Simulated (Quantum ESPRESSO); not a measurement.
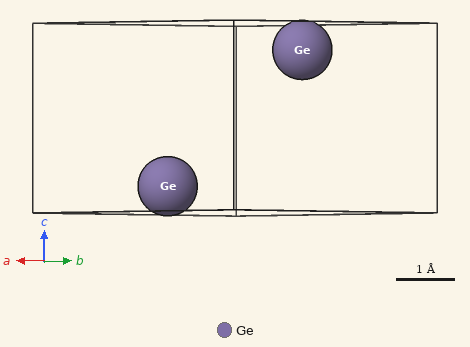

The structure (ball-and-stick view of the cell of the calculation, seen at an oblique angle). An atom can appear more than once, as a periodic image. Near neighbours in the periodic cell (some may lie outside the picture): Ge has 3 Ge at 2.54 Å.

**Ge: single-point calculation**

The run: single-point calculation of Ge (P-3m1, 2 atoms in the cell). Method and program: Kohn-Sham DFT of a periodic cell, PBE, SG15 PBE 1.2, no spin polarisation (Quantum ESPRESSO 7.5).

The structure was built on a prototype by a generator; it need not be a known phase.

**Input**
```
&CONTROL
  calculation = 'scf'
  prefix = 'pwscf'
  outdir = './tmp'
  pseudo_dir = './pseudo'
  tprnfor = .true.
  tstress = .true.
  disk_io = 'nowf'
/
&SYSTEM
  ibrav = 0
  nat = 2
  ntyp = 1
  ecutwfc = 70
  nbnd = 21
  occupations = 'smearing'
  smearing = 'fd'
  degauss = 0.00367493
/
&ELECTRONS
  conv_thr = 4d-10
  electron_maxstep = 120
  mixing_beta = 0.5
/
ATOMIC_SPECIES
Ge    72.6300 Ge_ONCV_PBE-1.2.upf
CELL_PARAMETERS angstrom
   4.0904100000    0.0000000000    0.0000000000
  -2.0452000000    3.5424000000    0.0000000000
   0.0000000000    0.0000000000    3.3265800000
ATOMIC_POSITIONS crystal
Ge     0.6666700000    0.3333300000    0.1408600000
Ge     0.3333300000    0.6666700000    0.8591400000
K_POINTS automatic
4 4 4 0 0 0
```

Run as:
```bash
OMP_NUM_THREADS=1 mpirun -n 2 pw.x -nk 2 -in pw.in > pw.out
```

**The program's output**
```
This program is part of the open-source Quantum ESPRESSO suite
     for quantum simulation of materials; please cite
         "P. Giannozzi et al., J. Phys.:Condens. Matter 21 395502 (2009);
         "P. Giannozzi et al., J. Phys.:Condens. Matter 29 465901 (2017);
         "P. Giannozzi et al., J. Chem. Phys. 152 154105 (2020);
          URL
     in publications or presentations arising from this work. More details at

     Message from routine setup:
     using ibrav=0 with symmetry is DISCOURAGED, use correct ibrav instead

     K-points division:     npool     =       2
     Subspace diagonalization in iterative solution of the eigenvalue problem:
     a serial algorithm will be used

     G-vector sticks info
     --------------------
     sticks:   dense  smooth     PW     G-vecs:    dense   smooth      PW
     Sum        1159    1159    361                25755    25755    4471

     Using Slab Decomposition

     bravais-lattice index     =            0
     lattice parameter (alat)  =       7.7298  a.u.
     unit-cell volume          =     325.2812 (a.u.)^3
     number of atoms/cell      =            2
     number of atomic types    =            1
     number of electrons       =        28.00
     number of Kohn-Sham states=           21
     kinetic-energy cutoff     =      70.0000  Ry
     charge density cutoff     =     280.0000  Ry
     scf convergence threshold =      4.0E-10
     mixing beta               =       0.5000
     number of iterations used =            8  plain     mixing
     Exchange-correlation= PBE
                           (   1   4   3   4   0   0   0)

     celldm(1)=   7.729755  celldm(2)=   0.000000  celldm(3)=   0.000000
     celldm(4)=   0.000000  celldm(5)=   0.000000  celldm(6)=   0.000000

     crystal axes: (cart. coord. in units of alat)
               a(1) = (   1.000000   0.000000   0.000000 )
               a(2) = (  -0.499999   0.866026   0.000000 )
               a(3) = (   0.000000   0.000000   0.813263 )

     reciprocal axes: (cart. coord. in units 2 pi/alat)
               b(1) = (  1.000000  0.577349 -0.000000 )
               b(2) = (  0.000000  1.154700  0.000000 )
               b(3) = (  0.000000 -0.000000  1.229614 )

     PseudoPot. # 1 for Ge read from file:
     Ge_ONCV_PBE-1.2.upf
     Pseudo is Norm-conserving, Zval = 14.0
     Generated using ONCVPSP code by D. R. Hamann
     Using radial grid of  602 points,  6 beta functions with:
                l(1) =   0
                l(2) =   0
                l(3) =   1
                l(4) =   1
                l(5) =   2
                l(6) =   2

     atomic species   valence    mass     pseudopotential
     Ge               14.00    72.63000     Ge( 1.00)

      2 Sym. Ops., with inversion, found

   Cartesian axes

     site n.     atom                  positions (alat units)
         1        Ge     tau(   1) = (   0.5000054   0.2886723   0.1145563  )
         2        Ge     tau(   2) = (  -0.0000042   0.5773533   0.6987070  )

     number of k points=    36  Fermi-Dirac smearing, width (Ry)=  0.0037
                       cart. coord. in units 2pi/alat
        k(    1) = (   0.0000000   0.0000000   0.0000000), wk =   0.0312500
        k(    2) = (   0.0000000   0.0000000   0.3074035), wk =   0.0625000
        k(    3) = (   0.0000000   0.0000000  -0.6148071), wk =   0.0312500
        k(    4) = (   0.0000000   0.2886751   0.0000000), wk =   0.0625000
        k(    5) = (   0.0000000   0.2886751   0.3074035), wk =   0.0625000
        k(    6) = (   0.0000000   0.2886751  -0.6148071), wk =   0.0625000
        k(    7) = (   0.0000000  -0.5773501   0.0000000), wk =   0.0312500
        k(    8) = (   0.0000000  -0.5773501   0.3074035), wk =   0.0625000
        k(    9) = (   0.0000000  -0.5773501  -0.6148071), wk =   0.0312500
        k(   10) = (   0.2500000   0.1443372   0.0000000), wk =   0.0625000
        k(   11) = (   0.2500000   0.1443372   0.3074035), wk =   0.0625000
        k(   12) = (   0.2500000   0.1443372  -0.6148071), wk =   0.0625000
        k(   13) = (   0.2500000   0.4330122   0.0000000), wk =   0.0625000
        k(   14) = (   0.2500000   0.4330122   0.3074035), wk =   0.0625000
        k(   15) = (   0.2500000   0.4330122  -0.6148071), wk =   0.0625000
        k(   16) = (   0.2500000  -0.4330129   0.0000000), wk =   0.0625000
        k(   17) = (   0.2500000  -0.4330129   0.3074035), wk =   0.0625000
        k(   18) = (   0.2500000  -0.4330129  -0.6148071), wk =   0.0625000
        k(   19) = (   0.2500000  -0.1443379   0.0000000), wk =   0.0625000
        k(   20) = (   0.2500000  -0.1443379   0.3074035), wk =   0.0625000
        k(   21) = (   0.2500000  -0.1443379  -0.6148071), wk =   0.0625000
        k(   22) = (  -0.5000000  -0.2886743   0.0000000), wk =   0.0312500
        k(   23) = (  -0.5000000  -0.2886743   0.3074035), wk =   0.0625000
        k(   24) = (  -0.5000000  -0.2886743  -0.6148071), wk =   0.0312500
        k(   25) = (  -0.5000000   0.0000007   0.0000000), wk =   0.0625000
        k(   26) = (  -0.5000000   0.0000007   0.3074035), wk =   0.0625000
        k(   27) = (  -0.5000000   0.0000007  -0.6148071), wk =   0.0625000
        k(   28) = (  -0.5000000  -0.8660244   0.0000000), wk =   0.0312500
        k(   29) = (  -0.5000000  -0.8660244   0.3074035), wk =   0.0625000
        k(   30) = (  -0.5000000  -0.8660244  -0.6148071), wk =   0.0312500
        k(   31) = (   0.0000000  -0.2886751   0.3074035), wk =   0.0625000
        k(   32) = (  -0.2500000  -0.1443372   0.3074035), wk =   0.0625000
        k(   33) = (  -0.2500000  -0.4330122   0.3074035), wk =   0.0625000
        k(   34) = (  -0.2500000   0.4330129   0.3074035), wk =   0.0625000
        k(   35) = (  -0.2500000   0.1443379   0.3074035), wk =   0.0625000
        k(   36) = (   0.5000000  -0.0000007   0.3074035), wk =   0.0625000

     Dense  grid:    25755 G-vectors     FFT dimensions: (  45,  45,  36)

     Initial potential from superposition of free atoms

     starting charge      27.8924, renormalised to      28.0000
     Starting wfcs are random

     Self-consistent Calculation

     iteration #  1     ecut=    70.00 Ry     beta= 0.50
     Davidson diagonalization with overlap
     ethr =  1.00E-02,  avg # of iterations =  9.4

     Threshold (ethr) on eigenvalues was too large:
     Diagonalizing with lowered threshold

     Davidson diagonalization with overlap
     ethr =  1.18E-04,  avg # of iterations =  5.0

     total energy              =    -283.10280706 Ry
     estimated scf accuracy    <       0.02347913 Ry

     iteration #  2     ecut=    70.00 Ry     beta= 0.50
     Davidson diagonalization with overlap
     ethr =  8.39E-05,  avg # of iterations =  1.6

     total energy              =    -283.10416382 Ry
     estimated scf accuracy    <       0.00362713 Ry

     iteration #  3     ecut=    70.00 Ry     beta= 0.50
     Davidson diagonalization with overlap
     ethr =  1.30E-05,  avg # of iterations =  3.3

     total energy              =    -283.10460679 Ry
     estimated scf accuracy    <       0.00028875 Ry

     iteration #  4     ecut=    70.00 Ry     beta= 0.50
     Davidson diagonalization with overlap
     ethr =  1.03E-06,  avg # of iterations =  4.1

     total energy              =    -283.10463466 Ry
     estimated scf accuracy    <       0.00003718 Ry

     iteration #  5     ecut=    70.00 Ry     beta= 0.50
     Davidson diagonalization with overlap
     ethr =  1.33E-07,  avg # of iterations =  2.0

     total energy              =    -283.10463792 Ry
     estimated scf accuracy    <       0.00000082 Ry

     iteration #  6     ecut=    70.00 Ry     beta= 0.50
     Davidson diagonalization with overlap
     ethr =  2.92E-09,  avg # of iterations =  3.5

     total energy              =    -283.10463818 Ry
     estimated scf accuracy    <       0.00000002 Ry

     iteration #  7     ecut=    70.00 Ry     beta= 0.50
     Davidson diagonalization with overlap
     ethr =  8.91E-11,  avg # of iterations =  3.1

     total energy              =    -283.10463819 Ry
     estimated scf accuracy    <          2.7E-09 Ry

     iteration #  8     ecut=    70.00 Ry     beta= 0.50
     Davidson diagonalization with overlap
     ethr =  9.61E-12,  avg # of iterations =  2.1

     End of self-consistent calculation

          k = 0.0000 0.0000 0.0000 (  3203 PWs)   bands (ev):

   -14.6575 -14.6575 -14.6149 -14.5935 -14.5847 -14.5847 -14.4661 -14.4661
   -14.4309 -14.4309  -1.9364   7.4156   8.9406   8.9409  12.3358  12.9609
    12.9613  13.2421  16.7685  22.1474  23.4456

          k = 0.0000 0.0000 0.3074 (  3203 PWs)   bands (ev):

   -14.6623 -14.6623 -14.5985 -14.5985 -14.5957 -14.5801 -14.4588 -14.4588
   -14.4288 -14.4288  -1.2513   6.0229   9.5452   9.5455   9.7448  13.4500
    13.4503  15.1949  17.5512  19.2071  19.2073

          k = 0.0000 0.0000-0.6148 (  3220 PWs)   bands (ev):

   -14.6667 -14.6667 -14.6115 -14.6115 -14.5735 -14.5698 -14.4525 -14.4525
   -14.4268 -14.4268  -0.1131   3.6616  10.4130  10.4133  10.8218  12.7323
    13.8455  13.8457  17.4923  17.4924  19.3291

          k = 0.0000 0.2887 0.0000 (  3226 PWs)   bands (ev):

   -14.6654 -14.6591 -14.6227 -14.5854 -14.5702 -14.5542 -14.4926 -14.4881
   -14.4322 -14.4123  -1.2856   4.3180   8.0179  10.0324  12.7507  12.9214
    14.9939  15.1449  19.3326  19.8432  20.8248

          k = 0.0000 0.2887 0.3074 (  3218 PWs)   bands (ev):

   -14.6651 -14.6593 -14.6160 -14.5880 -14.5704 -14.5554 -14.4920 -14.4834
   -14.4263 -14.4132  -0.6044   4.7651   7.6440   8.6678  11.1088  13.2161
    15.0020  15.0499  18.3398  19.0202  21.4784

          k = 0.0000 0.2887-0.6148 (  3220 PWs)   bands (ev):

   -14.6651 -14.6613 -14.6144 -14.5954 -14.5658 -14.5485 -14.4857 -14.4831
   -14.4265 -14.4098   0.5221   4.0759   6.8177   9.6013  10.0587  12.7928
    14.0508  15.1112  17.3209  18.4324  20.0279

          k = 0.0000-0.5774 0.0000 (  3232 PWs)   bands (ev):

   -14.6596 -14.6595 -14.6426 -14.5734 -14.5485 -14.5244 -14.5204 -14.5049
   -14.4437 -14.4006   0.0256   1.8419   7.4195   9.6561  13.3360  13.7655
    16.9940  18.0243  18.1994  20.2291  20.3025

          k = 0.0000-0.5774 0.3074 (  3218 PWs)   bands (ev):

   -14.6605 -14.6499 -14.6350 -14.5683 -14.5650 -14.5211 -14.5123 -14.5090
   -14.4428 -14.4014   0.6913   2.4876   8.0709   8.4527  10.4362  11.2282
    16.0015  17.3483  20.4730  20.9747  21.2737

          k = 0.0000-0.5774-0.6148 (  3212 PWs)   bands (ev):

   -14.6611 -14.6414 -14.6298 -14.5784 -14.5637 -14.5145 -14.5127 -14.5077
   -14.4416 -14.4021   1.7747   3.4201   6.1937   7.8291   9.0482  12.3651
    13.7941  14.8043  21.3093  21.9094  22.0266

          k = 0.2500 0.1443 0.0000 (  3226 PWs)   bands (ev):

   -14.6654 -14.6591 -14.6227 -14.5854 -14.5702 -14.5542 -14.4926 -14.4881
   -14.4322 -14.4123  -1.2856   4.3179   8.0179  10.0324  12.7507  12.9214
    14.9939  15.1449  19.3326  19.8432  20.8249

          k = 0.2500 0.1443 0.3074 (  3218 PWs)   bands (ev):

   -14.6649 -14.6595 -14.6175 -14.5793 -14.5784 -14.5542 -14.4915 -14.4824
   -14.4323 -14.4089  -0.6046   4.7611   7.6692   8.6423  11.4091  12.4558
    15.2783  15.4397  18.5165  18.9783  20.6587

          k = 0.2500 0.1443-0.6148 (  3220 PWs)   bands (ev):

   -14.6651 -14.6613 -14.6144 -14.5954 -14.5658 -14.5485 -14.4857 -14.4831
   -14.4265 -14.4098   0.5221   4.0759   6.8177   9.6013  10.0587  12.7928
    14.0508  15.1112  17.3209  18.4324  20.0279

          k = 0.2500 0.4330 0.0000 (  3218 PWs)   bands (ev):

   -14.6641 -14.6611 -14.6419 -14.5552 -14.5492 -14.5343 -14.5080 -14.5053
   -14.4698 -14.3886  -0.0844   2.2134   6.1366  12.0937  13.1620  14.2820
    14.6670  18.1470  18.1668  18.8512  19.9127

          k = 0.2500 0.4330 0.3074 (  3212 PWs)   bands (ev):

   -14.6642 -14.6528 -14.6331 -14.5684 -14.5437 -14.5305 -14.5127 -14.5041
   -14.4657 -14.3900   0.5851   2.8355   6.8252   8.6468  10.7318  14.0464
    14.6092  15.3568  19.6948  21.6269  22.0294

          k = 0.2500 0.4330-0.6148 (  3198 PWs)   bands (ev):

   -14.6637 -14.6469 -14.6261 -14.5784 -14.5454 -14.5202 -14.5100 -14.5093
   -14.4613 -14.3915   1.6774   3.6680   6.2730   7.8481   8.2707  12.1353
    15.1772  15.9944  19.0752  20.0461  22.3693

          k = 0.2500-0.4330 0.0000 (  3218 PWs)   bands (ev):

   -14.6641 -14.6611 -14.6419 -14.5552 -14.5492 -14.5343 -14.5080 -14.5053
   -14.4699 -14.3886  -0.0845   2.2135   6.1365  12.0937  13.1619  14.2818
    14.6671  18.1471  18.1668  18.8512  19.9128

          k = 0.2500-0.4330 0.3074 (  3212 PWs)   bands (ev):

   -14.6642 -14.6528 -14.6331 -14.5684 -14.5437 -14.5305 -14.5127 -14.5041
   -14.4658 -14.3900   0.5850   2.8357   6.8251   8.6467  10.7319  14.0465
    14.6090  15.3566  19.6950  21.6270  22.0292

          k = 0.2500-0.4330-0.6148 (  3198 PWs)   bands (ev):

   -14.6637 -14.6469 -14.6261 -14.5784 -14.5455 -14.5202 -14.5100 -14.5093
   -14.4613 -14.3915   1.6773   3.6681   6.2730   7.8481   8.2707  12.1352
    15.1772  15.9941  19.0751  20.0460  22.3695

          k = 0.2500-0.1443 0.0000 (  3226 PWs)   bands (ev):

   -14.6654 -14.6591 -14.6227 -14.5854 -14.5702 -14.5542 -14.4926 -14.4881
   -14.4322 -14.4123  -1.2856   4.3181   8.0177  10.0322  12.7507  12.9214
    14.9939  15.1451  19.3327  19.8433  20.8249

          k = 0.2500-0.1443 0.3074 (  3218 PWs)   bands (ev):

   -14.6651 -14.6593 -14.6160 -14.5880 -14.5704 -14.5554 -14.4920 -14.4834
   -14.4263 -14.4132  -0.6044   4.7652   7.6440   8.6677  11.1088  13.2161
    15.0021  15.0499  18.3398  19.0201  21.4782

          k = 0.2500-0.1443-0.6148 (  3220 PWs)   bands (ev):

   -14.6651 -14.6613 -14.6144 -14.5954 -14.5658 -14.5485 -14.4857 -14.4831
   -14.4265 -14.4098   0.5221   4.0759   6.8179   9.6011  10.0588  12.7926
    14.0508  15.1110  17.3209  18.4325  20.0280

          k =-0.5000-0.2887 0.0000 (  3232 PWs)   bands (ev):

   -14.6596 -14.6595 -14.6426 -14.5734 -14.5485 -14.5244 -14.5204 -14.5049
   -14.4437 -14.4006   0.0256   1.8419   7.4195   9.6561  13.3360  13.7655
    16.9940  18.0243  18.1994  20.2291  20.3025

          k =-0.5000-0.2887 0.3074 (  3218 PWs)   bands (ev):

   -14.6605 -14.6499 -14.6350 -14.5683 -14.5650 -14.5211 -14.5123 -14.5090
   -14.4428 -14.4014   0.6913   2.4876   8.0709   8.4527  10.4362  11.2282
    16.0015  17.3483  20.4730  20.9747  21.2737

          k =-0.5000-0.2887-0.6148 (  3212 PWs)   bands (ev):

   -14.6611 -14.6414 -14.6298 -14.5784 -14.5637 -14.5145 -14.5127 -14.5077
   -14.4416 -14.4021   1.7747   3.4201   6.1937   7.8291   9.0482  12.3651
    13.7941  14.8043  21.3093  21.9094  22.0266

          k =-0.5000 0.0000 0.0000 (  3218 PWs)   bands (ev):

   -14.6641 -14.6611 -14.6419 -14.5552 -14.5492 -14.5343 -14.5080 -14.5053
   -14.4699 -14.3886  -0.0845   2.2135   6.1365  12.0937  13.1619  14.2818
    14.6671  18.1471  18.1668  18.8512  19.9128

          k =-0.5000 0.0000 0.3074 (  3212 PWs)   bands (ev):

   -14.6642 -14.6528 -14.6331 -14.5684 -14.5437 -14.5305 -14.5127 -14.5041
   -14.4658 -14.3900   0.5850   2.8357   6.8251   8.6468  10.7319  14.0465
    14.6090  15.3567  19.6949  21.6269  22.0295

          k =-0.5000 0.0000-0.6148 (  3198 PWs)   bands (ev):

   -14.6637 -14.6469 -14.6261 -14.5784 -14.5455 -14.5202 -14.5100 -14.5093
   -14.4613 -14.3915   1.6773   3.6681   6.2730   7.8481   8.2707  12.1352
    15.1772  15.9941  19.0751  20.0460  22.3695

          k =-0.5000-0.8660 0.0000 (  3232 PWs)   bands (ev):

   -14.6596 -14.6595 -14.6426 -14.5734 -14.5485 -14.5244 -14.5204 -14.5049
   -14.4437 -14.4006   0.0254   1.8422   7.4194   9.6559  13.3360  13.7655
    16.9939  18.0244  18.1995  20.2294  20.3025

          k =-0.5000-0.8660 0.3074 (  3218 PWs)   bands (ev):

   -14.6605 -14.6499 -14.6350 -14.5683 -14.5651 -14.5211 -14.5123 -14.5090
   -14.4428 -14.4014   0.6911   2.4879   8.0708   8.4525  10.4364  11.2281
    16.0015  17.3481  20.4730  20.9749  21.2738

          k =-0.5000-0.8660-0.6148 (  3212 PWs)   bands (ev):

   -14.6611 -14.6414 -14.6298 -14.5784 -14.5637 -14.5145 -14.5127 -14.5076
   -14.4416 -14.4021   1.7746   3.4204   6.1937   7.8293   9.0481  12.3649
    13.7941  14.8041  21.3092  21.9097  22.0267

          k = 0.0000-0.2887 0.3074 (  3218 PWs)   bands (ev):

   -14.6649 -14.6595 -14.6175 -14.5793 -14.5784 -14.5542 -14.4915 -14.4824
   -14.4323 -14.4089  -0.6046   4.7611   7.6692   8.6423  11.4091  12.4558
    15.2783  15.4397  18.5165  18.9783  20.6587

          k =-0.2500-0.1443 0.3074 (  3218 PWs)   bands (ev):

   -14.6651 -14.6593 -14.6160 -14.5880 -14.5704 -14.5554 -14.4920 -14.4834
   -14.4263 -14.4132  -0.6044   4.7651   7.6440   8.6678  11.1088  13.2161
    15.0020  15.0499  18.3398  19.0202  21.4783

          k =-0.2500-0.4330 0.3074 (  3212 PWs)   bands (ev):

   -14.6642 -14.6528 -14.6331 -14.5684 -14.5437 -14.5305 -14.5127 -14.5041
   -14.4657 -14.3900   0.5851   2.8355   6.8252   8.6468  10.7318  14.0464
    14.6092  15.3568  19.6948  21.6268  22.0294

          k =-0.2500 0.4330 0.3074 (  3212 PWs)   bands (ev):

   -14.6642 -14.6528 -14.6331 -14.5684 -14.5437 -14.5305 -14.5127 -14.5041
   -14.4658 -14.3900   0.5850   2.8357   6.8251   8.6468  10.7319  14.0465
    14.6090  15.3567  19.6949  21.6269  22.0294

          k =-0.2500 0.1443 0.3074 (  3218 PWs)   bands (ev):

   -14.6649 -14.6595 -14.6175 -14.5793 -14.5784 -14.5542 -14.4915 -14.4824
   -14.4323 -14.4089  -0.6046   4.7612   7.6692   8.6421  11.4090  12.4559
    15.2785  15.4397  18.5164  18.9782  20.6587

          k = 0.5000-0.0000 0.3074 (  3212 PWs)   bands (ev):

   -14.6642 -14.6528 -14.6331 -14.5684 -14.5437 -14.5305 -14.5127 -14.5041
   -14.4658 -14.3900   0.5850   2.8357   6.8251   8.6467  10.7319  14.0465
    14.6090  15.3566  19.6950  21.6270  22.0292

     the Fermi energy is     9.9902 ev

!    total energy              =    -283.10463819 Ry
     estimated scf accuracy    <          3.0E-10 Ry
     smearing contrib. (-TS)   =      -0.00078642 Ry
     internal energy E=F+TS    =    -283.10385177 Ry

     The total energy is F=E-TS. E is the sum of the following terms:
     one-electron contribution =    -128.52003232 Ry
     hartree contribution      =      77.59580289 Ry
     xc contribution           =     -34.77042257 Ry
     ewald contribution        =    -197.40919977 Ry

     convergence has been achieved in   8 iterations

     Forces acting on atoms (cartesian axes, Ry/au):

     atom    1 type  1   force =    -0.00001342    0.00000501   -0.00861955
     atom    2 type  1   force =     0.00001342   -0.00000501    0.00861955

     Total force =     0.012190     Total SCF correction =     0.000093

     Computing stress (Cartesian axis) and pressure

          total   stress  (Ry/bohr**3)                   (kbar)     P=      -10.66
   0.00005190   0.00000005  -0.00000008            7.64        0.01       -0.01
   0.00000005   0.00005198   0.00000004            0.01        7.65        0.01
  -0.00000008   0.00000004  -0.00032119           -0.01        0.01      -47.25

=------------------------------------------------------------------------------=
   JOB DONE.
=------------------------------------------------------------------------------=
```

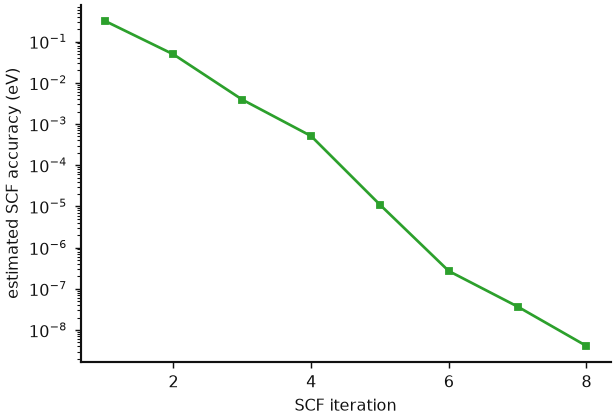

Convergence of the self-consistent field: estimated SCF accuracy against the iteration. The field takes 8 iterations in all.

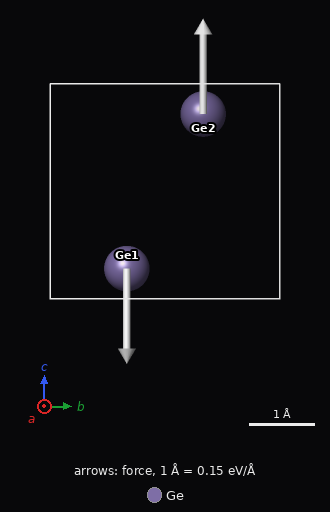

Forces on the atoms as white arrows (ball-and-stick view of the cell of the calculation, along the a axis; atoms are numbered from 1 in the order of the input). The largest act on Ge1, Ge2 (0.22 eV/Å). The geometry is not a stationary point of this energy.

**Results in brief**

| quantity | value |
| --- | --- |
| outcome | converged |
| space group (tolerance 0.01 Å) | P-3m1 (164) |
| electrons treated | 28 |
| free energy | −3851.8348 eV |
| Fermi energy | 9.990 eV |
| gap on the k-point mesh | none (metallic) |
| pressure | −1.07 GPa |
| largest force (length of the vector) | 0.222 eV/Å |
| hardware | 2 threads of Arm Neoverse N1, 24 GiB of memory available, shared host |
| wall time | 41 s (CPU time 81 s) |
| peak memory | 0.16 GiB |

**Remarks**

Points of doubt noted for this run: coarse mesh.
